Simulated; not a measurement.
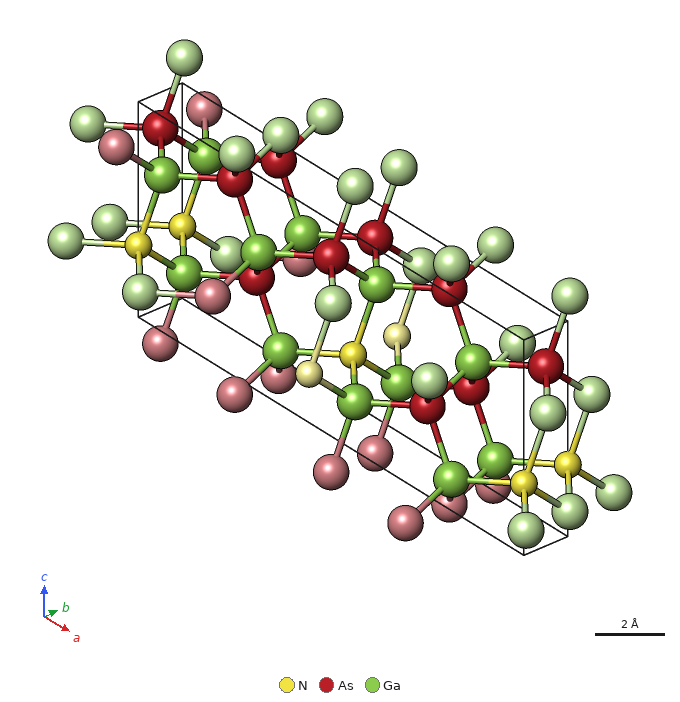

The starting structure (ball-and-stick view of the cell 2 times as large as that of the calculation, set on its symmetry axes, seen slightly off an axis; neighbours outside the cell are drawn fainter). An atom can appear more than once, as a periodic image. Near neighbours in the periodic cell (some may lie outside the picture): N has 4 Ga at 2.24 Å; As has 4 Ga at 2.24 Å; Ga has 3 As at 2.24 Å and 1 N at 2.24 Å; Ga has 4 As at 2.24 Å; Ga has 2 As at 2.24 Å and 2 N at 2.24 Å.

## Ga4As3N: geometry relaxation (part 1 of 3)

The run: geometry relaxation of Ga4As3N (Cm, 8 atoms in the cell). Method and program: DFT, PBE, plane waves, PAW, no spin polarisation.

The structure was built on a prototype by a generator; it need not be a known phase.

**Output**
```
Engine: dft, aarch64-unknown-linux-gnu
Pseudopotentials: kind: paw
Pseudopotential: N, paw, valence charge 5, recommended cutoff 420 eV (normal), N.paw
Pseudopotential: As, paw, valence charge 15, recommended cutoff 420 eV (normal), As.paw
Pseudopotential: Ga, paw, valence charge 13, recommended cutoff 420 eV (normal), Ga.paw
Functional definition: PBE
  parameter kappa = 0.804
  parameter beta = 0.06672455060314922
  exchange = pbe_x(kappa = kappa, mu = beta*pi^2/3)
  correlation = pbe_c(beta = beta)
Crystal: 8 atoms, lattice volume = 137.944 Å³
Basis set: ecut = 420 eV, 2667 PW (Γ), exchange–correlation on 96×96×90 points (8 copies of the dense FFT grid, shifted against one another)
Bands: 62, of which v1, the nominal top of the filled ones, is band 51 counted from 1 (50 counted from 0)
Symmetry: 2 space group operations
Space group: Cm (ITA 8), of the structure as read, at distance tolerance 5.2e-5 Å
k-points: 47 of 144 (time reversal used)
Non-local potential: N, projectors of the file, l = 0: 2, l = 1: 2, l = 2: 1
Non-local potential: As, projectors of the file, l = 0: 2, l = 1: 2, l = 2: 3, l = 3: 1
Non-local potential: Ga, projectors of the file, l = 0: 2, l = 1: 2, l = 2: 3, l = 3: 1
PAW form: soft (Blöchl's): semilocal exchange-correlation on the pseudo side does not see the compensation charge
PAW one-centre angular grid: N, 110 points (default); XC on 64 Gauss nodes
PAW one-centre angular grid: As, 590 points (default); XC on 64 Gauss nodes
PAW one-centre angular grid: Ga, 590 points (default); XC on 64 Gauss nodes
Initial density: superposition of atomic densities (neutral atoms: chi_scale 0, normalization atom), corrected by the library's trained network
Initial wavefunctions: pseudopotential atomic-orbital guess
Functional: x = pbe(κ = 0.804, μ = 0.2195149727645171), c = pbe(β = 0.06672455060314922)
SCF iter   1: F=—  HF=-30082.525930 eV  |F-HF|=—  |Δ(HF+E_count)|=         —  Δρ=2.41e-3  dr2=1.36e-2  ethr=1.77e-3  ⟨swp⟩=6.0  Hψ=11813  notcnv=0  defer=6
preconditioner: auto → Resta (q_TF=auto, 2.594 Å⁻¹)  ε∞=4.0  [insulator: Δε(μ)=0.162 eV  Ē_g=15.475 eV  σ=0.020 eV  W_gap=0.97  n_scr=38 (ndim 8)  ℏωp=26.8 eV  f_vac=0.042  D(μ)=0.02/eV (n_scr^D=0)  ε∞_Penn≈4.0]
SCF iter   2: F=—  HF=-30082.522553 eV  |F-HF|=—  |Δ(HF+E_count)|=   3.38e-3  Δρ=1.33e-3  dr2=2.93e-3  ethr=1.34e-5  ⟨swp⟩=2.0  Hψ=4256  notcnv=0  defer=212
SCF iter   3: F=—  HF=-30082.522132 eV  |F-HF|=—  |Δ(HF+E_count)|=   4.21e-4  Δρ=5.84e-4  dr2=9.85e-4  ethr=2.87e-6  ⟨swp⟩=2.0  Hψ=3591  notcnv=0  defer=212
SCF iter   4: F=—  HF=-30082.521980 eV  |F-HF|=—  |Δ(HF+E_count)|=   1.53e-4  Δρ=1.45e-4  dr2=5.19e-5  ethr=9.66e-7  ⟨swp⟩=2.0  Hψ=3352  notcnv=0  defer=212
SCF iter   5: F=—  HF=-30082.521967 eV  |F-HF|=—  |Δ(HF+E_count)|=   1.25e-5  Δρ=8.27e-5  dr2=1.08e-5  ethr=5.09e-8  ⟨swp⟩=2.0  Hψ=4394  notcnv=0  defer=212
SCF iter   6: F=—  HF=-30082.521967 eV  |F-HF|=—  |Δ(HF+E_count)|=   7.21e-7  Δρ=3.07e-5  dr2=1.57e-6  ethr=1.06e-8  ⟨swp⟩=2.0  Hψ=4392  notcnv=0  defer=212
SCF iter   7: F=-30082.521968 eV  HF=-30082.521968 eV  |F-HF|=1.85e-8  |Δ(HF+E_count)|=   1.07e-6  Δρ=7.86e-6  dr2=8.42e-8  ethr=9.80e-11  ⟨swp⟩=3.0  Hψ=12115  notcnv=0
SCF 1 converged in 7 iterations: F = -30082.521968 eV  dr2 = 8.42e-8
  greatest PAW one-centre occupation: 0.999 electrons in one spin orbital (limit 2), on the As atom at site 4 (counted from 0), in its partial waves of l = 2
relax step   1: F+E_penalty+E_count = -30082.52196760 eV  Δ(F+E_penalty+E_count) = +0.000e0 eV  max|allowed force component| = 4.103e0 eV/Å  Δτ_max = 0.0000 Å  P = +22.894 GPa  Ω = 137.944 Å³  (7 SCF iters, dr2 threshold 1.00e-7 eV, accepted)
Crystal: 8 atoms, lattice volume = 151.508 Å³
Basis set: ecut = 420 eV, 2979 PW (Γ), exchange–correlation on 96×96×90 points (8 copies of the dense FFT grid, shifted against one another)
Initial density: handed on by an earlier stage of this run
Initial wavefunctions: those handed on with the density
iter 1 solved again at ethr=2.82e-4 eV; its pass at ethr=3.10e-3 eV (dr2=2.88e-1 eV) is discarded
SCF iter   1: F=—  HF=-30085.235711 eV  |F-HF|=—  |Δ(HF+E_count)|=         —  Δρ=1.90e-2  dr2=2.88e-1  ethr=2.82e-4  ⟨swp⟩=1.7  Hψ=15513  notcnv=0
preconditioner: auto → Resta (q_TF=auto, 2.554 Å⁻¹)  ε∞=3.9  [insulator: Δε(μ)=0.060 eV  Ē_g=15.101 eV  σ=0.020 eV  W_gap=0.55  n_scr=38 (ndim 8)  ℏωp=25.6 eV  f_vac=0.067  D(μ)=0.68/eV (n_scr^D=0)  ε∞_Penn≈3.9]
SCF iter   2: F=—  HF=-30085.184723 eV  |F-HF|=—  |Δ(HF+E_count)|=   5.10e-2  Δρ=9.07e-3  dr2=6.46e-2  ethr=2.82e-4  ⟨swp⟩=3.9  Hψ=5543  notcnv=0
SCF iter   3: F=—  HF=-30085.183266 eV  |F-HF|=—  |Δ(HF+E_count)|=   1.46e-3  Δρ=3.26e-3  dr2=1.47e-2  ethr=6.33e-5  ⟨swp⟩=3.1  Hψ=5642  notcnv=0
SCF iter   4: F=—  HF=-30085.181785 eV  |F-HF|=—  |Δ(HF+E_count)|=   1.48e-3  Δρ=1.03e-3  dr2=3.00e-3  ethr=1.44e-5  ⟨swp⟩=2.3  Hψ=5839  notcnv=0
SCF iter   5: F=—  HF=-30085.182548 eV  |F-HF|=—  |Δ(HF+E_count)|=   7.63e-4  Δρ=6.62e-4  dr2=7.21e-4  ethr=2.94e-6  ⟨swp⟩=2.0  Hψ=4201  notcnv=0  defer=17
SCF iter   6: F=—  HF=-30085.182499 eV  |F-HF|=—  |Δ(HF+E_count)|=   4.93e-5  Δρ=1.85e-4  dr2=5.90e-5  ethr=7.07e-7  ⟨swp⟩=2.0  Hψ=4576  notcnv=0  defer=17
SCF iter   7: F=—  HF=-30085.182579 eV  |F-HF|=—  |Δ(HF+E_count)|=   8.06e-5  Δρ=5.83e-5  dr2=7.04e-6  ethr=5.78e-8  ⟨swp⟩=2.0  Hψ=4568  notcnv=0  defer=17
SCF iter   8: F=—  HF=-30085.182589 eV  |F-HF|=—  |Δ(HF+E_count)|=   9.33e-6  Δρ=3.21e-5  dr2=1.18e-6  ethr=6.90e-9  ⟨swp⟩=2.0  Hψ=5275  notcnv=0  defer=17
SCF iter   9: F=-30085.182590 eV  HF=-30085.182590 eV  |F-HF|=1.81e-7  |Δ(HF+E_count)|=   1.42e-6  Δρ=9.40e-6  dr2=1.34e-7  ethr=7.84e-10  ⟨swp⟩=4.6  Hψ=10498  notcnv=0
SCF 2 converged in 9 iterations: F = -30085.182590 eV  dr2 = 1.34e-7
  greatest PAW one-centre occupation: 0.999 electrons in one spin orbital (limit 2), on the As atom at site 1 (counted from 0), in its partial waves of l = 2
relax step   2: F+E_penalty+E_count = -30085.18259035 eV  Δ(F+E_penalty+E_count) = -2.661e0 eV  max|allowed force component| = 1.580e0 eV/Å  Δτ_max = 0.1949 Å  P = +6.899 GPa  Ω = 151.508 Å³  energy of the carried Pulay correction = -9.286e-3 eV  (9 SCF iters, dr2 threshold 8.00e-7 eV, accepted)
Crystal: 8 atoms, lattice volume = 166.447 Å³
Basis set: ecut = 420 eV, 3261 PW (Γ), exchange–correlation on 96×96×90 points (8 copies of the dense FFT grid, shifted against one another)
iter 1 solved again at ethr=1.94e-4 eV; its pass at ethr=3.10e-3 eV (dr2=1.98e-1 eV) is discarded
SCF iter   1: F=—  HF=-30085.607749 eV  |F-HF|=—  |Δ(HF+E_count)|=         —  Δρ=1.44e-2  dr2=2.00e-1  ethr=1.94e-4  ⟨swp⟩=2.1  Hψ=15446  notcnv=0
preconditioner: auto → LDOS  [metal: Δε(μ)=0.017 eV  Ē_g=14.594 eV  σ=0.020 eV  W_gap=0.21  n_scr=38 (ndim 8)  ℏωp=24.4 eV  f_vac=0.082  D(μ)=1.50/eV (n_scr^D=6)  β→1.0]
SCF iter   2: F=—  HF=-30085.607758 eV  |F-HF|=—  |Δ(HF+E_count)|=   9.28e-6  Δρ=4.28e-3  dr2=8.01e-2  ethr=1.94e-4  ⟨swp⟩=4.1  Hψ=6027  notcnv=0
SCF iter   3: F=—  HF=-30085.591317 eV  |F-HF|=—  |Δ(HF+E_count)|=   1.64e-2  Δρ=1.93e-3  dr2=2.70e-2  ethr=7.85e-5  ⟨swp⟩=4.0  Hψ=6787  notcnv=0  defer=49
SCF iter   4: F=—  HF=-30085.584741 eV  |F-HF|=—  |Δ(HF+E_count)|=   6.58e-3  Δρ=5.36e-4  dr2=1.37e-3  ethr=2.64e-5  ⟨swp⟩=3.0  Hψ=4195  notcnv=0  defer=87
SCF iter   5: F=—  HF=-30085.584351 eV  |F-HF|=—  |Δ(HF+E_count)|=   3.90e-4  Δρ=1.69e-4  dr2=1.23e-4  ethr=1.34e-6  ⟨swp⟩=2.0  Hψ=4550  notcnv=0  defer=87
SCF iter   6: F=—  HF=-30085.584327 eV  |F-HF|=—  |Δ(HF+E_count)|=   2.38e-5  Δρ=5.66e-5  dr2=7.38e-6  ethr=1.20e-7  ⟨swp⟩=2.0  Hψ=5227  notcnv=0  defer=87
SCF iter   7: F=-30085.584326 eV  HF=-30085.584327 eV  |F-HF|=4.09e-7  |Δ(HF+E_count)|=   7.26e-7  Δρ=1.52e-5  dr2=6.46e-7  ethr=7.84e-10  ⟨swp⟩=4.0  Hψ=12982  notcnv=0
SCF 3 converged in 7 iterations: F = -30085.584326 eV  dr2 = 6.46e-7
  greatest PAW one-centre occupation: 0.999 electrons in one spin orbital (limit 2), on the As atom at site 5 (counted from 0), in its partial waves of l = 2
relax step   3: F+E_penalty+E_count = -30085.58432632 eV  Δ(F+E_penalty+E_count) = -4.017e-1 eV  max|allowed force component| = 4.287e-1 eV/Å  Δτ_max = 0.1304 Å  P = -1.895 GPa  Ω = 166.447 Å³  energy of the carried Pulay correction = -1.856e-2 eV  (7 SCF iters, dr2 threshold 8.00e-7 eV, accepted)
Crystal: 8 atoms, lattice volume = 166.164 Å³
Basis set: ecut = 420 eV, 3297 PW (Γ), exchange–correlation on 96×96×90 points (8 copies of the dense FFT grid, shifted against one another)
iter 1 solved again at ethr=5.64e-6 eV; its pass at ethr=3.10e-3 eV (dr2=5.75e-3 eV) is discarded
SCF iter   1: F=—  HF=-30085.648960 eV  |F-HF|=—  |Δ(HF+E_count)|=         —  Δρ=2.86e-3  dr2=5.94e-3  ethr=5.64e-6  ⟨swp⟩=3.2  Hψ=16021  notcnv=0
preconditioner: auto → Resta (q_TF=auto, 2.515 Å⁻¹)  ε∞=3.8  [insulator: Δε(μ)=0.059 eV  Ē_g=14.565 eV  σ=0.020 eV  W_gap=0.62  n_scr=38 (ndim 8)  ℏωp=24.4 eV  f_vac=0.062  D(μ)=0.76/eV (n_scr^D=0)  ε∞_Penn≈3.8]
SCF iter   2: F=—  HF=-30085.648155 eV  |F-HF|=—  |Δ(HF+E_count)|=   8.05e-4  Δρ=1.52e-3  dr2=1.71e-3  ethr=5.64e-6  ⟨swp⟩=2.0  Hψ=3754  notcnv=0
SCF iter   3: F=—  HF=-30085.648243 eV  |F-HF|=—  |Δ(HF+E_count)|=   8.77e-5  Δρ=7.45e-4  dr2=1.23e-3  ethr=1.67e-6  ⟨swp⟩=2.0  Hψ=5081  notcnv=0
SCF iter   4: F=—  HF=-30085.648062 eV  |F-HF|=—  |Δ(HF+E_count)|=   1.81e-4  Δρ=1.55e-4  dr2=3.85e-5  ethr=1.21e-6  ⟨swp⟩=2.0  Hψ=3615  notcnv=0
SCF iter   5: F=—  HF=-30085.648063 eV  |F-HF|=—  |Δ(HF+E_count)|=   8.14e-7  Δρ=5.74e-5  dr2=4.59e-6  ethr=3.78e-8  ⟨swp⟩=2.0  Hψ=5313  notcnv=0
SCF iter   6: F=—  HF=-30085.648058 eV  |F-HF|=—  |Δ(HF+E_count)|=   4.60e-6  Δρ=2.19e-5  dr2=9.63e-7  ethr=7.84e-10  ⟨swp⟩=5.0  Hψ=12440  notcnv=0
SCF iter   7: F=-30085.648058 eV  HF=-30085.648058 eV  |F-HF|=6.32e-9  |Δ(HF+E_count)|=   2.43e-7  Δρ=9.00e-6  dr2=1.48e-7  ethr=7.84e-10  ⟨swp⟩=4.3  Hψ=10315  notcnv=0
SCF 4 converged in 7 iterations: F = -30085.648058 eV  dr2 = 1.48e-7
relax step   4: F+E_penalty+E_count = -30085.64805828 eV  Δ(F+E_penalty+E_count) = -6.373e-2 eV  max|allowed force component| = 3.222e-1 eV/Å  Δτ_max = 0.0308 Å  P = -1.641 GPa  Ω = 166.164 Å³  energy of the carried Pulay correction = -1.839e-2 eV  (7 SCF iters, dr2 threshold 8.00e-7 eV, accepted)
Crystal: 8 atoms, lattice volume = 161.169 Å³
Basis set: ecut = 420 eV, 3147 PW (Γ), exchange–correlation on 96×96×90 points (8 copies of the dense FFT grid, shifted against one another)
iter 1 solved again at ethr=3.82e-5 eV; its pass at ethr=3.10e-3 eV (dr2=3.89e-2 eV) is discarded
SCF iter   1: F=—  HF=-30085.688862 eV  |F-HF|=—  |Δ(HF+E_count)|=         —  Δρ=5.95e-3  dr2=3.89e-2  ethr=3.82e-5  ⟨swp⟩=3.1  Hψ=15365  notcnv=0
preconditioner: auto → Resta (q_TF=auto, 2.528 Å⁻¹)  ε∞=3.8  [insulator: Δε(μ)=0.052 eV  Ē_g=14.703 eV  σ=0.020 eV  W_gap=0.57  n_scr=38 (ndim 8)  ℏωp=24.8 eV  f_vac=0.052  D(μ)=0.76/eV (n_scr^D=0)  ε∞_Penn≈3.8]
SCF iter   2: F=—  HF=-30085.681970 eV  |F-HF|=—  |Δ(HF+E_count)|=   6.89e-3  Δρ=2.63e-3  dr2=1.05e-2  ethr=3.82e-5  ⟨swp⟩=3.1  Hψ=5603  notcnv=0
preconditioner: auto → Kerker (q_TF=auto, 2.528 Å⁻¹)  [metal: Δε(μ)=0.032 eV  Ē_g=14.694 eV  σ=0.020 eV  W_gap=0.37  n_scr=38 (ndim 8)  ℏωp=24.8 eV  f_vac=0.053  D(μ)=0.86/eV (n_scr^D=0)]
SCF iter   3: F=—  HF=-30085.681082 eV  |F-HF|=—  |Δ(HF+E_count)|=   8.88e-4  Δρ=1.41e-3  dr2=3.64e-3  ethr=1.03e-5  ⟨swp⟩=2.0  Hψ=3688  notcnv=0
SCF iter   4: F=—  HF=-30085.680792 eV  |F-HF|=—  |Δ(HF+E_count)|=   2.89e-4  Δρ=5.05e-4  dr2=1.00e-3  ethr=3.57e-6  ⟨swp⟩=2.1  Hψ=4966  notcnv=0
SCF iter   5: F=—  HF=-30085.680645 eV  |F-HF|=—  |Δ(HF+E_count)|=   1.47e-4  Δρ=2.54e-4  dr2=2.97e-4  ethr=9.82e-7  ⟨swp⟩=2.0  Hψ=4056  notcnv=0
SCF iter   6: F=—  HF=-30085.680566 eV  |F-HF|=—  |Δ(HF+E_count)|=   7.94e-5  Δρ=9.27e-5  dr2=3.00e-5  ethr=2.92e-7  ⟨swp⟩=2.0  Hψ=4607  notcnv=0
SCF iter   7: F=—  HF=-30085.680576 eV  |F-HF|=—  |Δ(HF+E_count)|=   9.79e-6  Δρ=3.33e-5  dr2=4.73e-6  ethr=2.94e-8  ⟨swp⟩=2.0  Hψ=4557  notcnv=0
SCF iter   8: F=—  HF=-30085.680576 eV  |F-HF|=—  |Δ(HF+E_count)|=   7.65e-7  Δρ=1.82e-5  dr2=1.04e-6  ethr=4.63e-9  ⟨swp⟩=2.0  Hψ=5312  notcnv=0
SCF iter   9: F=-30085.680576 eV  HF=-30085.680576 eV  |F-HF|=8.81e-8  |Δ(HF+E_count)|=   1.33e-7  Δρ=1.06e-5  dr2=3.34e-7  ethr=7.84e-10  ⟨swp⟩=4.8  Hψ=10424  notcnv=0
SCF 5 converged in 9 iterations: F = -30085.680576 eV  dr2 = 3.34e-7
relax step   5: F+E_penalty+E_count = -30085.68057607 eV  Δ(F+E_penalty+E_count) = -3.252e-2 eV  max|allowed force component| = 3.036e-1 eV/Å  Δτ_max = 0.0483 Å  P = +0.581 GPa  Ω = 161.169 Å³  energy of the carried Pulay correction = -1.539e-2 eV  (9 SCF iters, dr2 threshold 8.00e-7 eV, accepted)
Crystal: 8 atoms, lattice volume = 162.672 Å³
Basis set: ecut = 420 eV, 3193 PW (Γ), exchange–correlation on 96×96×90 points (8 copies of the dense FFT grid, shifted against one another)
iter 1 solved again at ethr=1.43e-5 eV; its pass at ethr=3.10e-3 eV (dr2=1.46e-2 eV) is discarded
```

Cost: the PBE relaxation behind this (8 atoms in its input) took 2.9 min of wall time on 4 threads of Arm Neoverse N1, with a peak memory of 0.77 GiB. Launch command: `dft run input.yaml --threads 4 --pin off --max-ram 6451MiB --backend cpu --events-out ev --progress --plain --runs-dir out`. The host was shared, and the program was a development build.
